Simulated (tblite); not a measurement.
# C₂H₆FNSi: single-point calculation

The run: single-point calculation of C₂H₆FNSi, SMILES FC1NC[SiH2]1. Method and program: GFN2-xTB, R-SCC, GBe solvent (tblite 0.8.0).

The geometry comes from this level: GFN2-xTB.

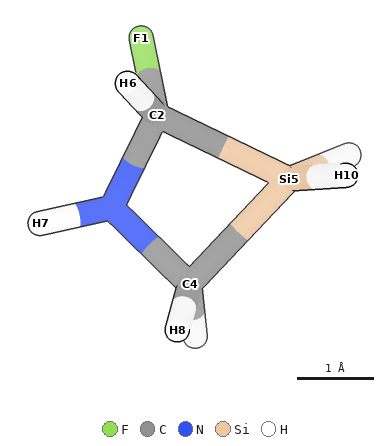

Fig. 1: The structure (stick view, seen on its broad side; atoms are numbered from 1 in the order of the input).

Input (script.py)
```python
import json
import numpy as np
from tblite.interface import Calculator

symbols = ["F", "C", "N", "C", "Si", "H", "H", "H", "H", "H", "H"]
numbers = np.array([9, 6, 7, 6, 14, 1, 1, 1, 1, 1, 1])
positions = np.array([
    [-0.849800, 2.149570, 0.004010],
    [0.100930, 1.132770, 0.094830],
    [-0.277340, 0.181220, 1.092120],
    [-0.070140, -1.114920, 0.449280],
    [0.011310, -0.247360, -1.261350],
    [1.046620, 1.670050, 0.266670],
    [0.070090, 0.304310, 2.032450],
    [0.858000, -1.614800, 0.753370],
    [-0.898470, -1.794630, 0.659550],
    [1.226850, -0.437210, -2.051330],
    [-1.218050, -0.229010, -2.039600],
]) / 0.529177210903

tb = Calculator("GFN2-xTB", numbers, positions, charge=0, uhf=0)
tb.add("gbe-solvation", 20, "p16")
wfn = tb.singlepoint()

print(f"E(total): {wfn.get('energy'):.8f} Eh")
eps = np.atleast_2d(wfn.get("orbital-energies")) * 27.211386
occ = np.atleast_2d(wfn.get("orbital-occupations"))
filled = occ.sum(axis=0) if eps.shape[0] == 1 else occ[0]
homo = np.nonzero(filled > 0.5)[0].max()
print("  MO   occupation   energy/eV")
for i in range(max(0, homo - 4), min(eps.shape[1], homo + 5)):
    print(f"{i + 1:4d} {filled[i]:10.4f} {eps[0, i]:12.4f}")
mu = wfn.get("dipole") * 2.541746
print(f"dipole: {np.linalg.norm(mu):.4f} D, components " + " ".join(f"{c:.4f}" for c in mu))
q = wfn.get("charges")
print("Charges:", " ".join(f"{s}{i + 1}={c:+.4f}" for i, (s, c) in enumerate(zip(symbols, q))))
out = {k: np.asarray(wfn.get(k)).tolist() for k in ("energy", "gradient", "charges", "dipole", "orbital-energies", "orbital-occupations")}
out.update(symbols=symbols, positions=(positions * 0.529177210903).tolist())
json.dump(out, open("results.json", "w"))
```

Machine: 1 thread of Intel Xeon @ 2.50GHz (Skylake/Cascade Lake), 189 GiB of memory available, shared host.

Command:
```bash
python script.py
```

The program's output
```
------------------------------------------------------------
  cycle        total energy    energy error   density error
------------------------------------------------------------
      1     -16.52085067135  -1.6656538E+01   2.5749570E-01
      2     -16.67628302857  -1.5543236E-01   1.0383416E-01
      3     -16.68157443077  -5.2914022E-03   7.4096332E-02
      4     -16.68547698405  -3.9025533E-03   2.1213434E-02
      5     -16.68581040176  -3.3341771E-04   1.6622299E-02
      6     -16.68604134804  -2.3094628E-04   4.5500086E-03
      7     -16.68606208360  -2.0735562E-05   1.8642638E-03
      8     -16.68606366218  -1.5785764E-06   5.0631125E-04
      9     -16.68606402670  -3.6452082E-07   1.9617108E-04
     10     -16.68606410582  -7.9116916E-08   8.5454994E-05
     11     -16.68606411095  -5.1367728E-09   1.4787375E-05
------------------------------------------------------------

 total:                                   0.006 sec
E(total): -16.68606411 Eh
  MO   occupation   energy/eV
  11     2.0000     -12.4232
  12     2.0000     -11.9806
  13     2.0000     -11.0866
  14     2.0000     -10.6621
  15     2.0000      -9.9081
  16     0.0000      -5.9675
  17     0.0000      -5.1608
  18     0.0000      -4.6070
  19     0.0000      -2.7205
dipole: 3.8347 D, components 2.3279 -2.8052 -1.1904
Charges: F1=-0.3101 C2=+0.0957 N3=-0.2821 C4=-0.0892 Si5=+0.4963 H6=-0.0090 H7=+0.1189 H8=+0.0095 H9=+0.0297 H10=-0.0353 H11=-0.0243
```

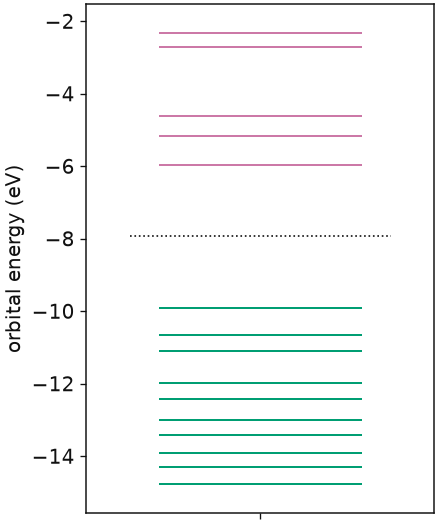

Fig. 2: Orbital energies near the frontier; the dotted line parts filled from empty levels, and levels within 0.02 eV of each other stand side by side. Highest filled −9.91 eV, lowest empty −5.97 eV, 3.94 eV apart.

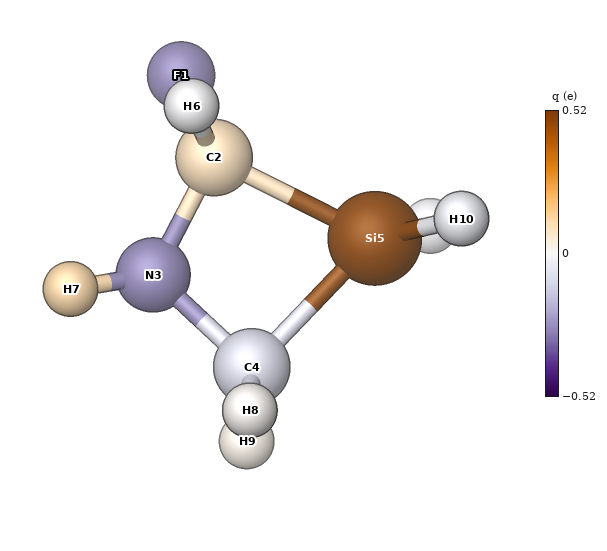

Fig. 3: Mulliken charges, as the colour of each atom (ball-and-stick view, seen on its broad side; atoms are numbered from 1 in the order of the input). By element: F −0.31, C −0.09 to +0.10, N −0.28, Si +0.50 and H −0.04 to +0.12 e.

Summary

| quantity | value |
| --- | --- |
| outcome | converged |
| total energy | −16.686064 hartree |
| basis functions | 31 |
| largest force | 0.335 eV/Å |
| HOMO | −9.91 eV |
| LUMO | −5.97 eV |
| dipole moment | 3.83 D |
| peak memory | 0.11 GiB |

Settings chosen away from the usual ones: epsilon.

Cost: the tblite run behind this (11 atoms in its input) took 0.23 s on one thread of Intel Xeon at 2.5 GHz (Skylake/Cascade Lake). The machine was shared with other jobs, which can slow a run.
